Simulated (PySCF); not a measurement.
C3H6F3NSi (SMILES FC(F)=C(F)CN[SiH3])

Input file:

```
{"job": {"kind": "nmr", "xc": "PBE0", "basis": "pcSseg-1"}, "charge": 0, "multiplicity": 1}
F      2.603350     0.697468     1.226191
C      2.349292    -0.125439     0.212712
F      3.318481    -1.020278     0.085627
C      1.268199    -0.012014    -0.547509
F      1.084962    -0.892289    -1.549927
C      0.145433     0.968380    -0.330662
N     -0.947372     0.393433     0.408328
Si    -2.116634    -0.658182    -0.314008
H      0.538209     1.845504     0.192939
H     -0.230126     1.270623    -1.310829
H     -0.702352     0.231199     1.373619
H     -2.604923     0.086213    -1.473661
H     -3.105667    -0.822509     0.746341
H     -1.601530    -1.962581    -0.746307
```

Run with:

```sh
OMP_NUM_THREADS=1 python probes_run.py task.json out
```

Geometry: GFN2-xTB.

These are results of PySCF, PBE0/pcSseg-1, SCF density, gas phase, non-relativistic, not measurements.

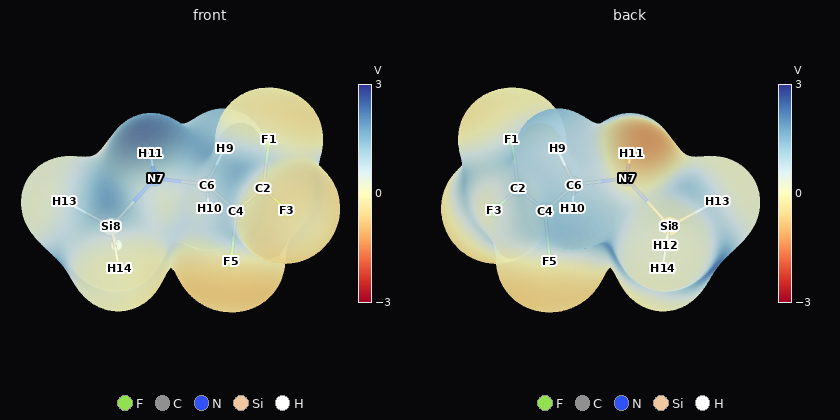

Figure 1. The electrostatic potential painted on the density surface at 0.004 e/bohr³, seen from the front and from behind; the colour scale runs from red (negative) to blue (positive).

> Which sites attract a positive test charge, and which a negative one?

A positive charge is drawn to the negative regions and a negative charge to the positive ones. The most negative region (about −1.1 V) lies over N7, the most positive (about +2.3 V) over Si8 and H11. N7 is a likely acceptor of a hydrogen bond.

> What dipole moment does the calculation give?

Its dipole moment is 1.28 D.

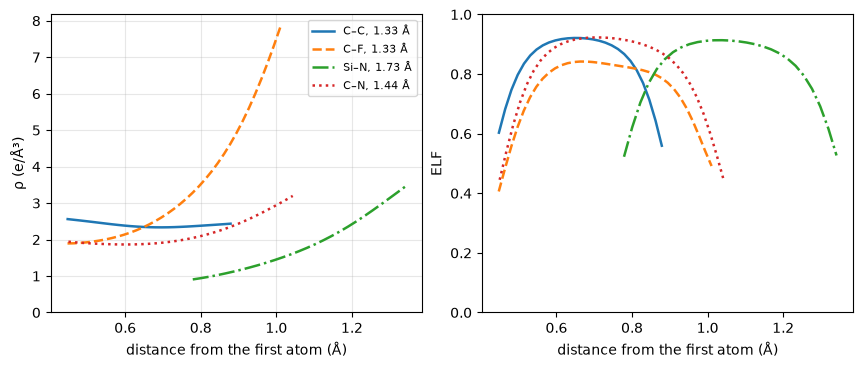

Figure 2. Total electron density and electron localisation function along straight lines between neighbouring atoms. The curves leave out the atomic cores.

> Compare the contacts.

C–C (1.33 Å): ρ is about 2.3 e/Å³ halfway; the ELF peaks at about 0.90 between the atoms: a short, multiple covalent bond.
C–F (1.33 Å): ρ at the midpoint is about 2.4 e/Å³; the ELF peaks at about 0.85 between the atoms; a polar covalent bond.
Si–N (1.73 Å): the density is about 1.1 e/Å³ at the midpoint; the ELF peaks at about 0.90 between the atoms; a polar covalent bond.
C–N (1.44 Å): the density is about 1.9 e/Å³ at the midpoint; the ELF peaks at about 0.90 between the atoms, as expected for a covalent bond.

The PBE0/pcSseg-1 NMR shielding run behind this (14 atoms in its input) took 44 s of wall time on one thread of Arm Neoverse N1, with a peak memory of 0.78 GiB. The host was shared, so the time is rough.
